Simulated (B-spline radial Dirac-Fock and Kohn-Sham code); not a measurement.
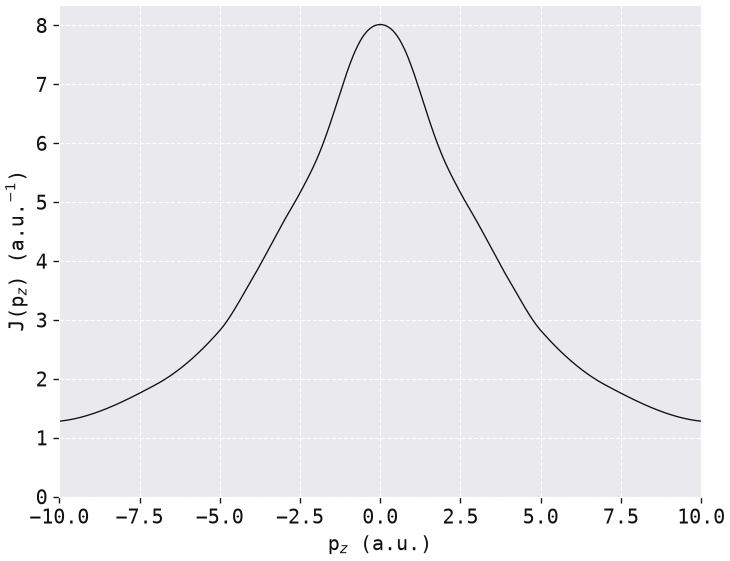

The total Compton profile J(pz). It refers to Sg⁸⁺ in the configuration [Rn] 5f12. Computed with a B-spline radial code: the impulse approximation on the Dirac–Fock momentum density (average of configuration).

What is the peak value?

Answer. J(0) = 8.01 a.u.⁻¹.

What is the half width at half maximum?

Answer. About 3.7 a.u.
